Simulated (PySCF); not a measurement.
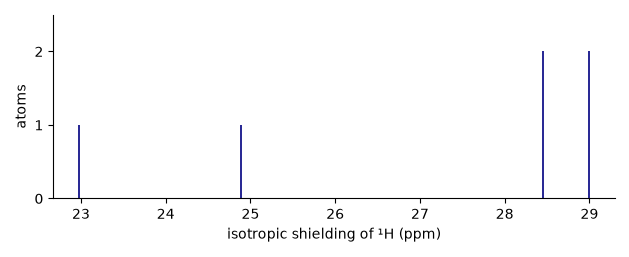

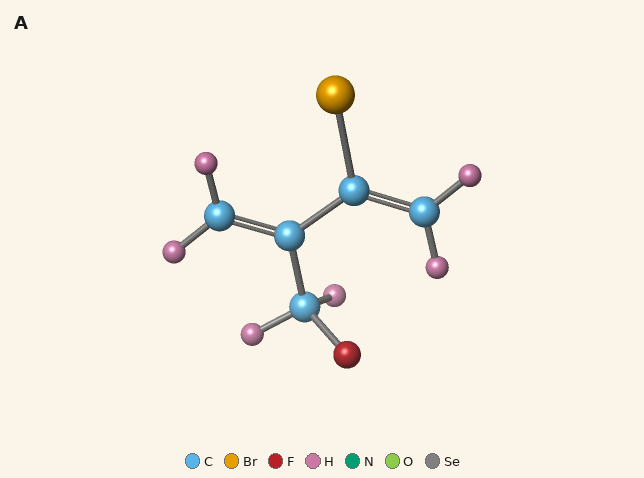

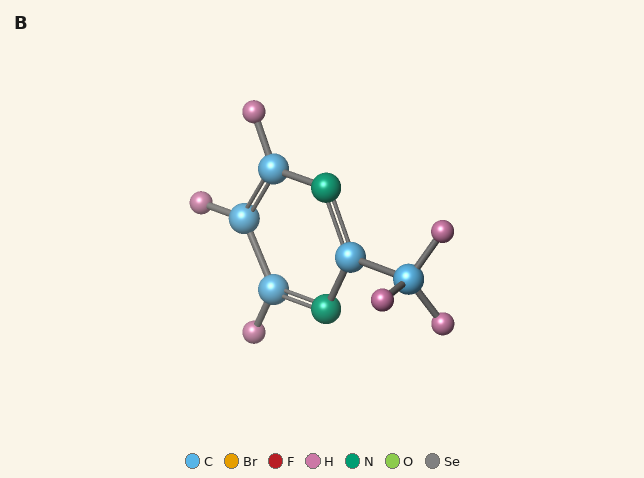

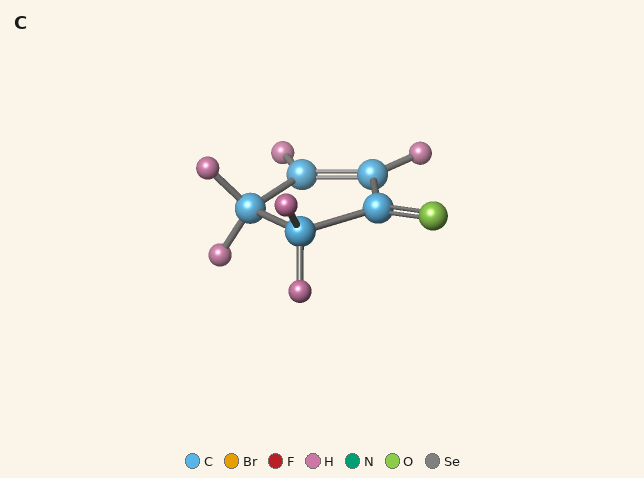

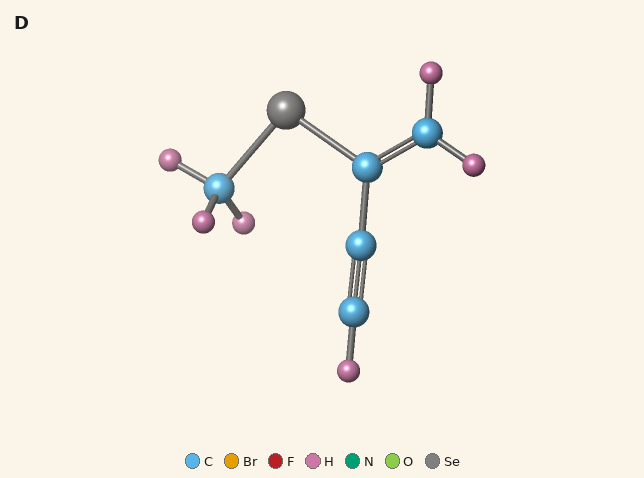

The sticks are computed shieldings of one of the molecules, for one fixed geometry (PBE0-D3(BJ)/def2-SVP) without averaging over rotations. Low shielding means a high chemical shift. Method: GIAO PBE0/pcSseg-1 NMR shielding, non-relativistic, IEF-PCM methanol (PySCF 2.14.0).

Which molecule gives this pattern?

Answer. C, `O=C1C=CCC1`. Its 6 H atoms give lines at 22.97, 24.89, 28.45 (2 atoms), 29.00 (2 atoms) ppm.

Timing: 4 timed runs behind this (PBE0/pcSseg-1 NMR shielding; inputs of 12 to 13 atoms) needed 14 to 33 s of wall time each, on one thread (processor not recorded).
